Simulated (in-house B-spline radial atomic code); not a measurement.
System: the polonium ion Po⁵⁷⁺, configuration [Ar] 3d9 (high spin). Method: scalar-relativistic (spin-free one-electron X2C) exchange-only LDA (Slater), spin-polarised, spherical fractional occupations, Fermi nucleus, basis-set limit; computed with an in-house B-spline radial code. Radial functions and radii carry no picture-change correction.

Wanted: the radial probability densities P² of 3d up and 3p up.

3d up: outer maximum at 0.124 bohr, ⟨r⟩ = 0.149 bohr, 0 nodes, eigenvalue −5912 eV; 3p up: outer maximum at 0.153 bohr, ⟨r⟩ = 0.165 bohr, 1 node, eigenvalue −6583 eV.

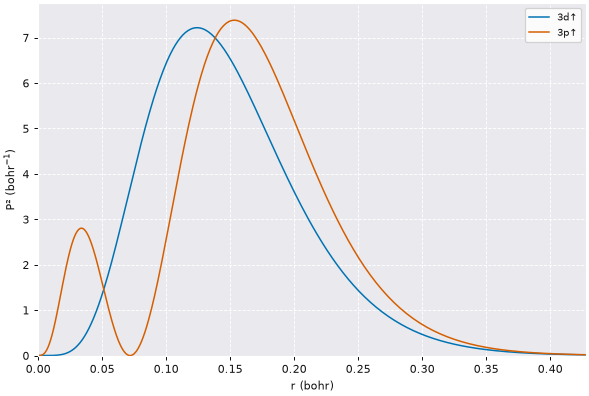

The calculation behind this took 0.24 s (wall time) on one thread (processor not recorded).
